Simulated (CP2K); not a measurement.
# The C K edge of N-methylformamide in the gas phase

N-methylformamide (C₂H₅NO) as a free molecule: its C 1s excitations, computed by linear-response time-dependent DFT in CP2K (PBE with 45 % exact exchange, aug-cc-pVDZ basis) at a relaxed geometry; the core level is corrected by the GW2X method. Each line is drawn as a Gaussian of 0.5 eV full width. Dashed lines mark the ionisation thresholds.

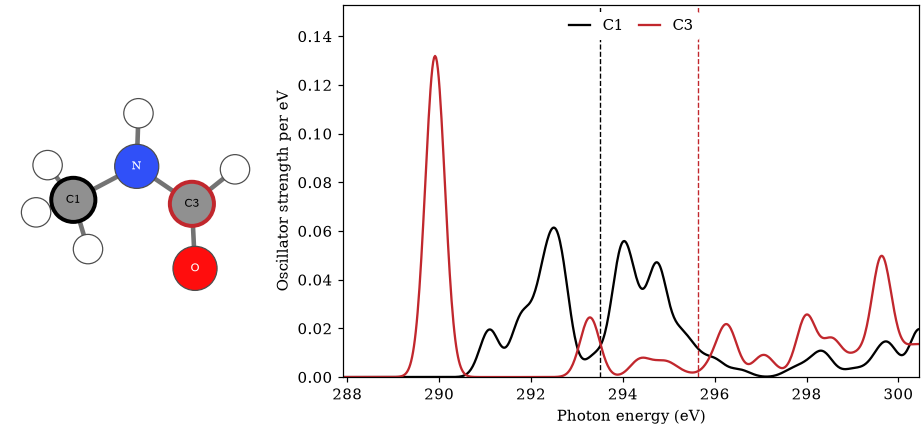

The first maxima lie at 289.9 eV for C3 (bonded to N, O and H) and 291.1 eV, a weak one, for C1 (bonded to N and three H). The level of C3 is the deepest: its ionisation energy, 295.6 eV, exceeds that of C1 by 2.1 eV. Against measured spectra such C 1s lines come out up to 2.5 eV too high, by how much varies from molecule to molecule. Vibrations aren't included. Lines above the threshold stand for a continuum and depend on the basis set.

Cost of the run (CP2K, core-level spectrum, PBEh(45%), all-electron, C2H5NO, 9 atoms, basis aug-cc-pVDZ): 26 s of wall time on 2 threads of Arm Neoverse V1, shared host.
